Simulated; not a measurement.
# ZrHg2: a trial structure relaxed

Where does ZrHg2 go from the start given, rutile type (P4_2/mnm, No. 136)?

Program: an electronic-structure code. Level of theory: DFT PBE, scalar-relativistic, plane waves, PAW. These are calculated values, not measurements.

## (1) The structure to begin with

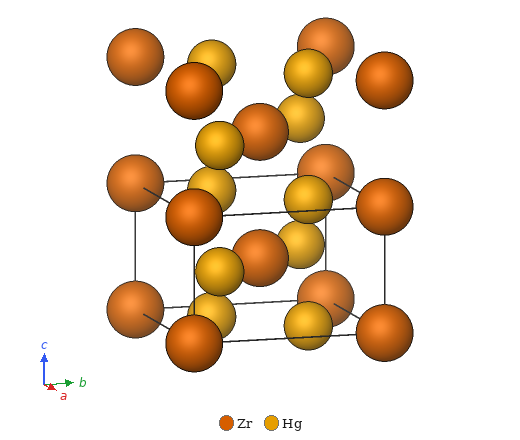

The starting structure, seen slightly off an axis (zirconium orange, mercury amber). 1×1×2 cells are drawn. Atoms on the faces are drawn again on the opposite ones.

As a file:

```cif
data_structure
_symmetry_space_group_name_H-M 'P4_2/mnm'
_symmetry_Int_Tables_number 136
_cell_length_a 6.0289
_cell_length_b 6.0289
_cell_length_c 3.8832
_cell_angle_alpha 90.000
_cell_angle_beta 90.000
_cell_angle_gamma 90.000
_cell_volume 141.14
loop_
_atom_site_label
_atom_site_type_symbol
_atom_site_symmetry_multiplicity
_atom_site_Wyckoff_symbol
_atom_site_fract_x
_atom_site_fract_y
_atom_site_fract_z
_atom_site_occupancy
Zr1 Zr 2 a 0.00000 0.00000 0.00000 1
Hg1 Hg 4 f 0.30600 0.30600 0.00000 1
```

## (2) Probe: one point at the start

File input.yaml:

```yaml
crystal:
  lattice:
    - [6.0288754831, 0.0, 0.0]
    - [0.0, 6.0288754831, 0.0]
    - [0.0, 0.0, 3.8832047354]
  atoms:
    - { symbol: Zr, position: [0.0, 0.0, 0.0] }
    - { symbol: Zr, position: [0.5, 0.5, 0.5] }
    - { symbol: Hg, position: [0.306, 0.306, 0.0] }
    - { symbol: Hg, position: [0.194, 0.806, 0.5] }
    - { symbol: Hg, position: [0.694, 0.694, 0.0] }
    - { symbol: Hg, position: [0.806, 0.194, 0.5] }
basis:
  ecutwfc: 420
kpoints:
  mp_grid: { grid: [4, 4, 6] }
hamiltonian:
  xc: pbe
scf:
  occupations: { method: gaussian, width: 0.1 }
  lower_state_search: "off"
output:
  forces: true
  stress: true
  eigenvalues: true
```

The run is started by

```sh
dft run input.yaml --threads 1 --pin off --max-ram 2560MiB --backend cpu --events-out ev --progress --plain --runs-dir out
```

Output, cut to the lines that bear on the results:

```text
Warning: RAYON_NUM_THREADS=1 ignored (pool sized by the plan → 1); use --threads N
[...]
Pseudopotentials: kind: paw
Pseudopotential: Zr, paw, valence charge 12, recommended cutoff 420 eV (normal), Zr.paw
Pseudopotential: Hg, paw, valence charge 20, recommended cutoff 420 eV (normal), Hg.paw
Functional definition: PBE
[...]
Crystal: 6 atoms, lattice volume = 141.144 Å³
Basis set: ecut = 420 eV, 2753 PW (Γ), exchange–correlation on 90×90×54 points (8 copies of the dense FFT grid, shifted against one another)
Bands: 63, of which v1, the nominal top of the filled ones, is band 52 counted from 1 (51 counted from 0)
Symmetry: 16 space group operations
Space group: P42/mnm (ITA 136), of the structure as read, at distance tolerance 5.2e-5 Å
[...]
SCF converged after 7 iterations
Free energy (F): -63615.149370 eV
[...]
E sigma→0 (E₀):  -63615.138776 eV
Entropy (-TS):   -0.021188 eV (-3.531 meV/atom)
Fermi energy:    14.844268 eV
[...]
--- Forces (eV/Å), atoms counted from 1 ---
  atom   1  Zr    -0.00000000    -0.00000000     0.00000000
  atom   2  Zr    -0.00000000     0.00000000     0.00000000
  atom   3  Hg    -1.21659967    -1.21659967     0.00000000
  atom   4  Hg     1.21659967    -1.21659967     0.00000000
  atom   5  Hg     1.21659967     1.21659967     0.00000000
  atom   6  Hg    -1.21659967     1.21659967     0.00000000
[...]
--- Stress (GPa, compression-positive) ---
       24.874323       0.000000       0.000000
        0.000000      24.874323       0.000000
        0.000000       0.000000      33.729651
  P = ⅓ Tr σ = 27.8261 GPa (278.261 kbar)
--- Band table (eV; the first three rows and the last of 24) ---
[...]
```

It took 14 s on 1 thread of Arm Neoverse V1, shared host; peak memory 0.48 GiB.

Read-out: pressure 27.8 GPa, largest force 1.72 eV/Å, gap on this mesh none (metal). Stress or forces are large, so a loose relaxation on a coarse mesh comes first.

(Continued in part 2 of 4.)
